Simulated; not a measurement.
Single-point calculation of GeHClF

- system: GeHClF, multiplicity 2
- method: PBE/def2-SVP, UKS

The geometry was optimised with B3LYP/def2-SVP.

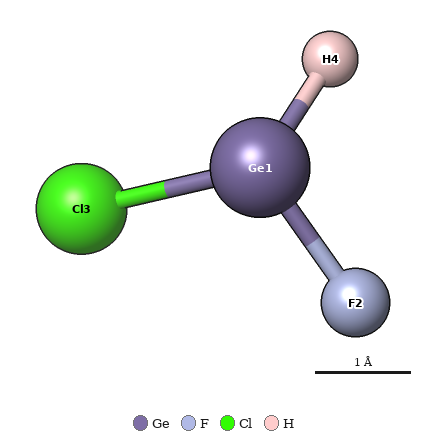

*The structure as given in the input (ball-and-stick view, seen at a tilt; atoms are numbered from 1 in the order of the input). Sticks mark near contacts.*

Bond lengths as drawn: Cl–Ge 2.18 Å, F–Ge 1.75 Å and Ge–H 1.57 Å.

Input
```yaml
crystal:
  periodic: [false, false, false]
  atoms:
    - {symbol: Ge, position_ang: [0.211533, 0.398486, 0.103806]}
    - {symbol: F, position_ang: [1.919629, 0.267720, -0.259162]}
    - {symbol: Cl, position_ang: [-0.644211, 1.683518, -1.438724]}
    - {symbol: H, position_ang: [0.135848, 1.160476, 1.477081]}
basis:
  gaussian:
    orbitals: def2-SVP
magnetization:
  spin_polarized: true
  initial_magnetization: 1
hamiltonian:
  xc: pbe
```

Hardware: 1 thread of Arm Neoverse V2, 24 GiB of memory available, shared host.

Run as:
```bash
dft run in.yaml --threads 1 --pin off --max-ram 3480MiB --events-out events.jsonl --progress --plain --runs-dir runs
```

The program's output
```
Functional definition: PBE
  name "PBE"
  parameter kappa = 0.804
  parameter beta = 0.06672455060314922
  exchange = pbe_x(kappa = kappa, mu = beta*pi^2/3)
  correlation = pbe_c(beta = beta)
752 factors; their error is unknown
mean field evaluation 1: about -71743.2102 eV, gradient 2.7e1 eV
mean field evaluation 2: about -71715.7041 eV, gradient 9.2e1 eV
mean field evaluation 4: about -71745.3971 eV, gradient 5.5e0 eV
mean field evaluation 8: about -71745.4806 eV, gradient 8.5e-2 eV
mean field evaluation 16: about -71745.4807 eV, gradient 8.5e-6 eV
mean field -71745.48067551 eV, -2636.5977839915 hartree, gradient 8.6e-6 eV, S^2 0.751847; 0 other end points of the search recorded, 0 dependent functions left out
reference -71745.48070233 eV, -2636.5977849773 hartree; 30, 29 occupied and 39, 40 virtual orbitals, 752 factors
Total energy: -71745.48070233 eV, -2636.5977849773 hartree
```

Key numbers

```json
{"quantity": "outcome", "value": "converged"}
{"quantity": "total energy", "value": "−2636.597785 hartree"}
{"quantity": "basis functions", "value": "69"}
{"quantity": "⟨S²⟩", "value": "0.752"}
{"quantity": "SCF solution under orbital rotations", "value": "stable"}
{"quantity": "wall time", "value": "1.6 s"}
{"quantity": "peak memory", "value": "0.11 GiB"}
```
